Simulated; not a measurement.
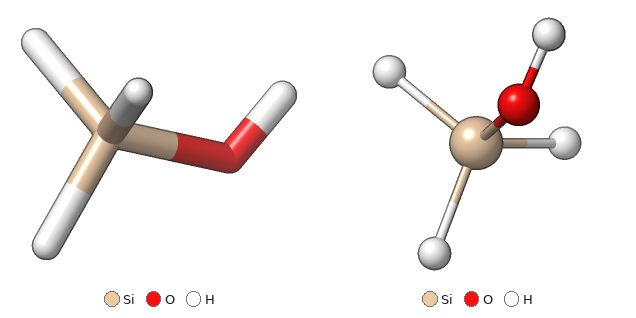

Two views of one molecule.

The geometry was computed by an optimisation with PBE0-D4/def2-TZVP.

Describe the molecule.

The molecule is H4OSi. This geometry has Cs symmetry. Coordination: 1 Si tetrahedral; 1 O bent.

More results for the same structure follow; atom numbers are the same in all pictures, views and colours differ.

**Shape**

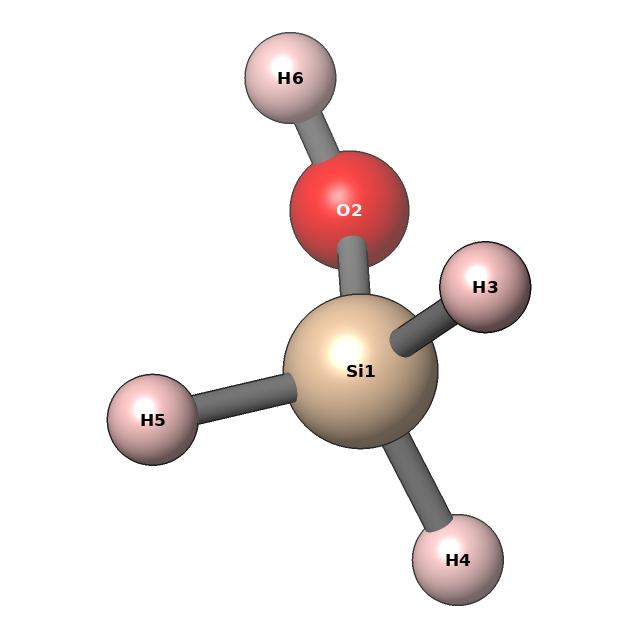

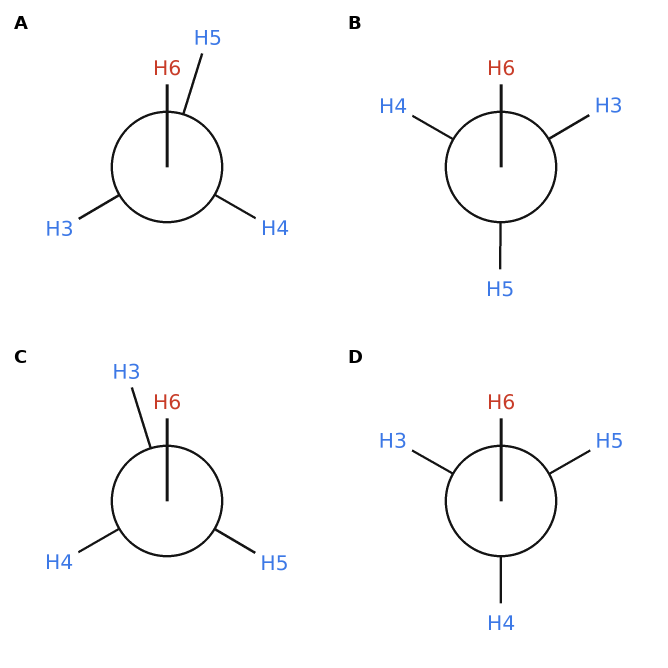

Atoms fade into the background with distance from the viewer. Bonds that would overlap in a projection are set slightly apart.

> Which Newman projection shows the view along O2–Si1, with O2 in front?

D. The torsion angle H6–O2–Si1–H3 is −60°, synclinal (gauche).

**Dipole moment**

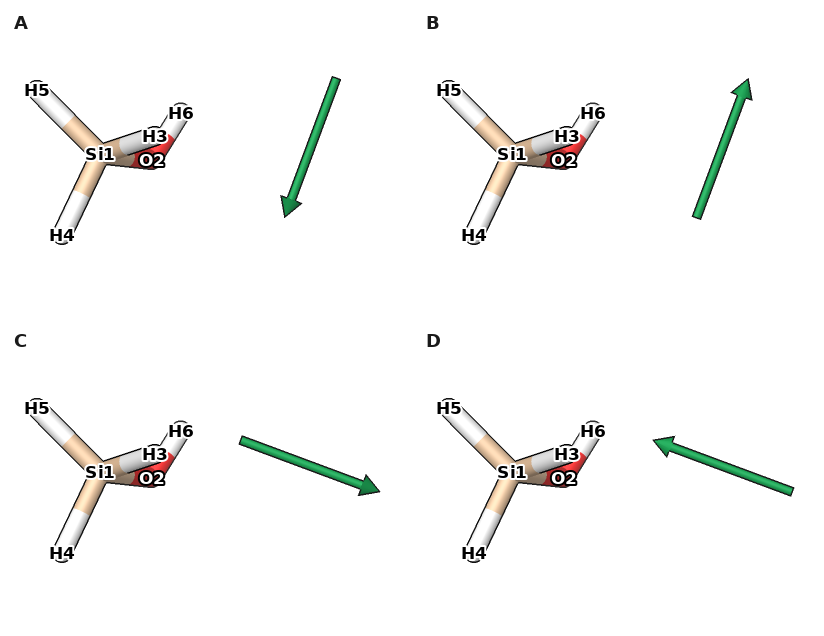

The same molecule four times, each with an arrow. Level of theory: RKS PBE0-D4/def2-TZVP.

> Which arrow points along the dipole moment, from the negative to the positive end?

B. The dipole moment is 1.36 D; it points from the side of H4 to the side of H6 (the outermost atoms at the two ends).

**Vibrations**

Harmonic vibrations computed with RKS PBE0-D4/def2-TZVP at a stationary point of the same level.

> List the wavenumbers.

12 modes: 195, 680, 719, 847, 908, 947, 967, 993, 2207, 2212, 2259, 3932 cm⁻¹.

**Electronic properties**

Method: RKS PBE0-D4/def2-TZVPP.

Computed properties:

- HOMO energy (Kohn–Sham orbital): −8.73 eV
- LUMO energy (Kohn–Sham orbital): 0.04 eV
- HOMO–LUMO gap: 8.77 eV

Wall times with 6 atoms in the input: PBE0-D4/def2-TZVPP, 0.85 s; PBE0-D4/def2-TZVP relaxation, 3.8 s; PBE0-D4/def2-TZVP vibrational analysis, 19 s. They ran on 2 threads of Arm Neoverse V2. Launch command: `dft run in.yaml --threads 2 --pin off --events-out ev --progress --plain --max-ram 4352MiB`. Each time covers all that its run computed. The hosts were shared, and the program was a development build.
